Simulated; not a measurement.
A series of calculations on Si₂H₈O

**1. Relaxation**

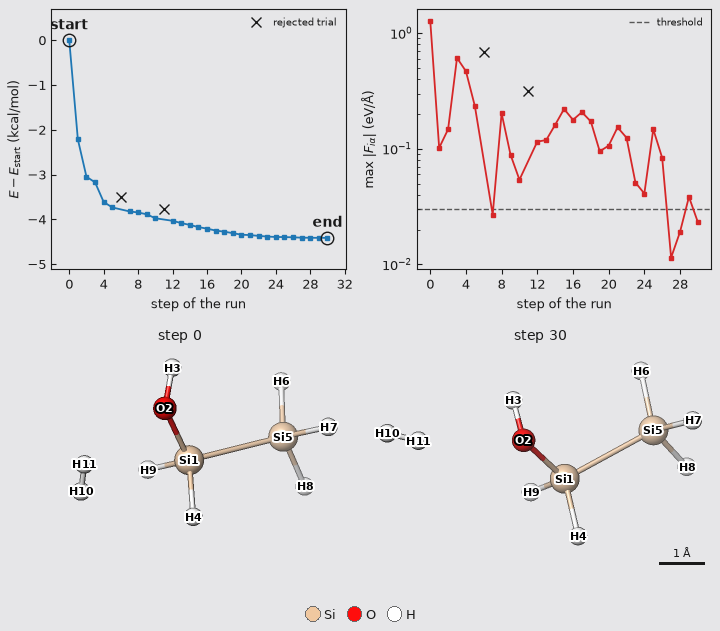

First and last geometry of a relaxation of Si2H8O, with the history of the run. Style: ball-and-stick. Shown at a tilt.

The run was meant to prepare an end point of a later path (reaction) calculation, from a guessed geometry; whether the relaxed structure still is that end point isn't judged here.

Level of theory: RKS PBE/6-31G* in the program.

Input
```yaml
crystal:
  periodic: [false, false, false]
  atoms:
    - { symbol: Si, position_ang: [0.01058, 0.11414, 0.118889] }
    - { symbol: O, position_ang: [-0.249803, -0.088808, 1.772017] }
    - { symbol: H, position_ang: [-1.179261, 0.031883, 2.048203] }
    - { symbol: H, position_ang: [1.478416, 0.350096, -0.050454] }
    - { symbol: Si, position_ang: [-1.174443, 1.961156, -0.74548] }
    - { symbol: H, position_ang: [-2.662238, 1.75091, -0.655769] }
    - { symbol: H, position_ang: [-0.854979, 3.232054, -0.009818] }
    - { symbol: H, position_ang: [-0.827686, 2.160396, -2.195571] }
    - { symbol: H, position_ang: [-0.375392, -1.094906, -0.693738] }
    - { symbol: H, position_ang: [1.339378, -2.064816, 0.900493] }
    - { symbol: H, position_ang: [1.041928, -1.872904, 1.521028] }
basis:
  gaussian: { orbitals: "6-31G*" }
hamiltonian:
  xc: pbe
relax:
  f_tol: 0.03
  max_steps: 50
```

Run as
```bash
dft run input.yaml --threads 1 --pin off --max-ram 2048MiB --backend cpu --events-out ev --progress --plain --runs-dir out
```

Question: What do the curves and the structures tell?

Answer: It converged. The atom that moves furthest after the best rigid fit is H10 (2.11 Å). Largest moves by element: H 2.11 Å, O 0.78 Å, Si 0.63 Å. Near-neighbour distances that change, for instance: H10–H11 0.714 → 0.753 Å, Si1–O2 1.686 → 1.691 Å. After 28 accepted moves (30 points after the start) the energy has fallen by 4.41 kcal/mol. The largest force component goes from 1.3 to 0.023 eV/Å. The line search rejected the trial steps at points 6, 11 of the run, counted from 0. The forces were under the threshold at step 7 (counted from 0), but the run went on from there. The run took 55 s on 1 thread of Arm Neoverse V2, with other jobs on the host, peak memory 0.11 GiB.

Limits of the set-up: the start holds two separate molecules, 2.2 Å apart at their closest, whose relative position is a soft coordinate and is computed without a dispersion correction.

**2. Relaxation**

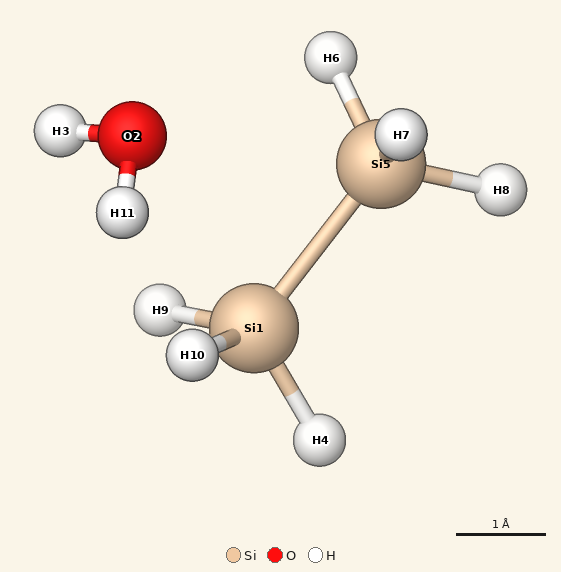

This is the input geometry for a relaxation of Si2H8O. Style: ball-and-stick. Shown at a tilt.

The run was meant to prepare an end point of a later path (reaction) calculation, from a guessed geometry; whether the relaxed structure still is that end point isn't judged here.

Computed with RKS PBE/6-31G*.

Input file:
```yaml
crystal:
  periodic: [false, false, false]
  atoms:
    - { symbol: Si, position_ang: [0.389868, -0.323454, -0.55569] }
    - { symbol: O, position_ang: [-0.818447, 0.04109, 2.038347] }
    - { symbol: H, position_ang: [-1.294197, -0.80745, 2.13283] }
    - { symbol: H, position_ang: [1.311731, -0.421929, -1.743746] }
    - { symbol: Si, position_ang: [-0.782178, 1.709213, -0.496399] }
    - { symbol: H, position_ang: [-2.23341, 1.483553, -0.200571] }
    - { symbol: H, position_ang: [-0.196559, 2.61763, 0.543038] }
    - { symbol: H, position_ang: [-0.691371, 2.419909, -1.821941] }
    - { symbol: H, position_ang: [-0.524999, -1.513662, -0.621237] }
    - { symbol: H, position_ang: [1.251496, -0.4997, 0.632462] }
    - { symbol: H, position_ang: [0.134566, -0.225999, 2.102707] }
basis:
  gaussian: { orbitals: "6-31G*" }
hamiltonian:
  xc: pbe
relax:
  f_tol: 0.03
  max_steps: 50
output:
  orbitals: {}
```

Run as
```bash
dft run input.yaml --threads 1 --pin off --max-ram 2048MiB --backend cpu --events-out ev --progress --plain --runs-dir out
```

Question: Where does the relaxation end?

Answer: After 8 accepted moves (10 points after the start) the energy has fallen by 2.07 kcal/mol. Largest force component: 0.62 eV/Å at the start, 0.0022 eV/Å at the end. The line search rejected the trial steps at points 2, 5 of the run, counted from 0. The forces were under the threshold at step 7 (counted from 0), but the run went on from there. The largest move after the best rigid fit is that of H11, 0.45 Å. Largest moves by element: H 0.45 Å, O 0.14 Å, Si 0.10 Å. Near-neighbour distances that change, for instance: Si1–H10 1.478 → 1.504 Å, O2–H11 0.992 → 0.978 Å.

History of the run:

```json
{"step": "0", "E − E(0), kcal/mol": "0.00", "largest force component, eV/Å": "0.6169", "note": ""}
{"step": "1", "E − E(0), kcal/mol": "-1.46", "largest force component, eV/Å": "0.3466", "note": ""}
{"step": "2", "E − E(0), kcal/mol": "-1.15", "largest force component, eV/Å": "0.2311", "note": "rejected"}
{"step": "3", "E − E(0), kcal/mol": "-1.77", "largest force component, eV/Å": "0.3177", "note": ""}
{"step": "4", "E − E(0), kcal/mol": "-1.98", "largest force component, eV/Å": "0.0949", "note": ""}
{"step": "5", "E − E(0), kcal/mol": "-1.93", "largest force component, eV/Å": "0.1618", "note": "rejected"}
{"step": "6", "E − E(0), kcal/mol": "-2.00", "largest force component, eV/Å": "0.0396", "note": ""}
{"step": "7", "E − E(0), kcal/mol": "-2.05", "largest force component, eV/Å": "0.0086", "note": ""}
{"step": "8", "E − E(0), kcal/mol": "-2.06", "largest force component, eV/Å": "0.1364", "note": ""}
{"step": "9", "E − E(0), kcal/mol": "-2.06", "largest force component, eV/Å": "0.1245", "note": ""}
{"step": "10", "E − E(0), kcal/mol": "-2.07", "largest force component, eV/Å": "0.0022", "note": ""}
```

The structure at the end:

```xyz
11

Si    0.4541   -0.3380   -0.6356
O    -0.9459    0.0879    2.0781
H    -1.3405   -0.7957    1.9380
H     1.1145   -0.4926   -1.9799
Si   -0.7456    1.6762   -0.4604
H    -2.2042    1.4254   -0.2249
H    -0.1951    2.5473    0.6277
H    -0.6300    2.4486   -1.7494
H    -0.4335   -1.5397   -0.4576
H     1.5505   -0.4310    0.3903
H    -0.0779   -0.1092    2.4832
```

The end point in the same view:

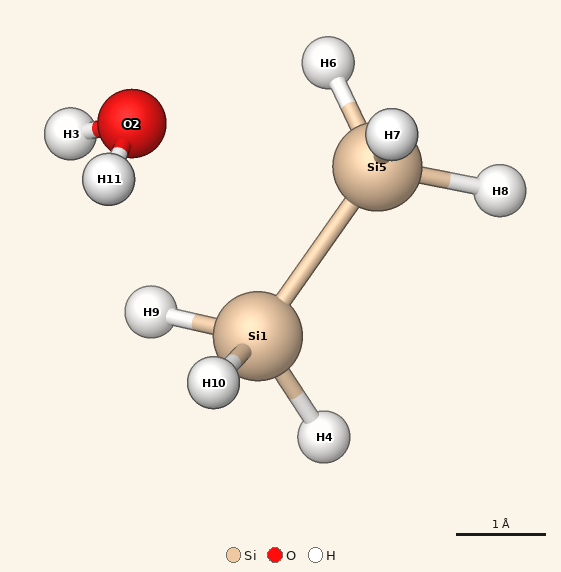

**3. Path**

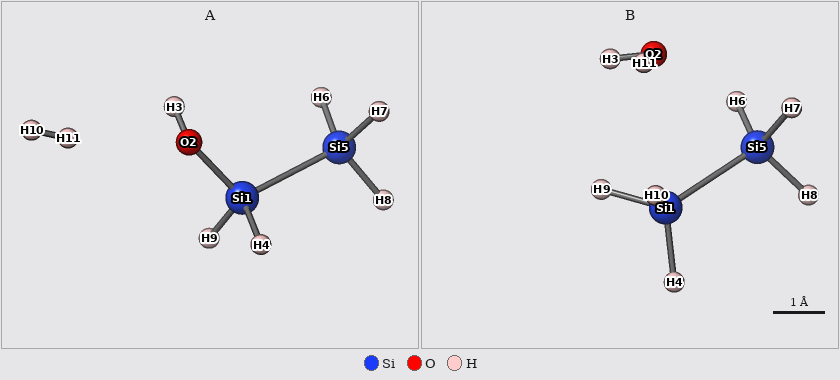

The two relaxed end points of a path for Si2H8O, made up at the start of Si$_{2}$H$_{6}$O and H2. A ball-and-stick model, seen at a tilt.

All numbers below come from RKS PBE/6-31G*.

Settings: 7 movable images; climbing image; force threshold 0.05 eV/Å; iteration limit 60.

Start:
```xyz
11

Si    0.1071    0.3736   -0.4688
O     0.2051   -0.2375    1.1049
H    -0.6509   -0.5194    1.4801
H     1.5033    0.8073   -0.7933
Si   -1.3790    2.1925   -0.6699
H    -2.7740    1.7951   -0.2703
H    -0.9682    3.3489    0.1956
H    -1.4259    2.6620   -2.0979
H    -0.3039   -0.6825   -1.4654
H     1.1581   -2.9453    2.6994
H     1.0748   -2.3153    2.2956
```

End:
```xyz
11

Si    0.6577   -0.0089   -0.6524
O    -1.1150   -0.4500    1.8312
H    -1.3434   -1.3132    1.4326
H     1.4945    0.2596   -1.8751
Si   -0.8600    1.7320   -0.2135
H    -2.2777    1.2500   -0.2745
H    -0.5934    2.3668    1.1175
H    -0.7115    2.8090   -1.2573
H    -0.0419   -1.3184   -0.8957
H     1.6205   -0.2162    0.4849
H    -0.2831   -0.6314    2.3123
```

### Predict the minimum-energy path and its barrier.

The highest point, image 5, lies 2.08 eV above the start and 1.63 eV above the end; the end is at +0.45 eV relative to the start. Breaking: H10–H11 (0.75 → 1.14 at the top → 2.67 Å), Si1–O2 (1.69 → 1.95 at the top → 3.08 Å). Forming: O2–H11 (2.55 → 1.16 at the top → 0.98 Å), Si1–H10 (4.71 → 1.77 at the top → 1.50 Å). The band converged in 34 iterations. The largest component of the band force went from 16 to 0.045 eV/Å. The climbing image converged on the top of the path. Its vibrational analysis gives one imaginary mode (1237i cm⁻¹), as a transition state must have.

Energies of the converged images:

| image | path (Å) | E (eV) |
| --- | --- | --- |
| 0 | 0.00 | 0.000 |
| 1 | 0.93 | 0.004 |
| 2 | 1.86 | 0.015 |
| 3 | 2.79 | 0.075 |
| 4 | 3.72 | 0.500 |
| 5 | 4.65 | 2.084 |
| 6 | 6.13 | 0.735 |
| 7 | 7.60 | 0.499 |
| 8 | 9.08 | 0.450 |

The geometry at the top of the path:

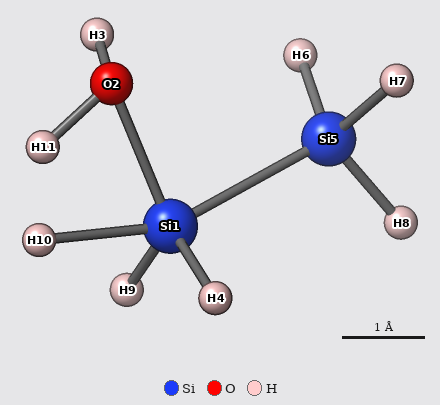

Limits of the set-up: the start holds two separate molecules, 2.5 Å apart at their closest, whose relative position is a soft coordinate and is computed without a dispersion correction.
